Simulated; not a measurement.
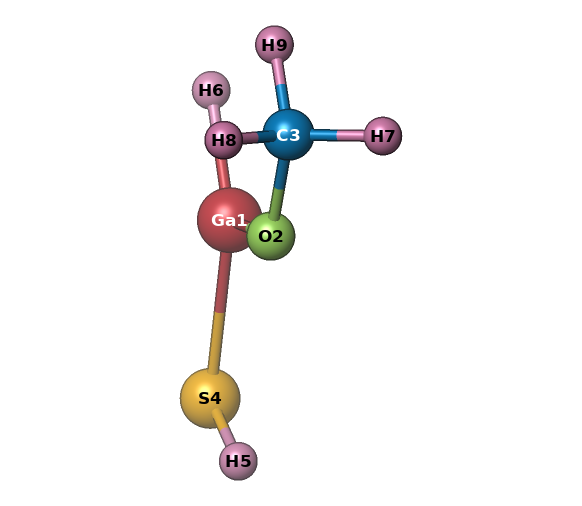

Ga1 lies behind O2. The molecule seen a little off the O2–Ga1 bond, O2 in front. Depth is shown by fading: the farther an atom, the more it takes the colour of the background. The computed structure is the end point of a PBE0-D4/def2-TZVP optimisation.

Question: What is the torsion angle C3–O2–Ga1–S4? The sign is positive where the front bond must turn clockwise to cover the back bond.

Answer: 180°, antiperiplanar (anti).

Time and hardware: the PBE0-D4/def2-TZVP run behind this (9 atoms in its input) took 1.8 min on 4 threads of Intel Xeon at 2.5 GHz. The host was shared, and the program was a development build.
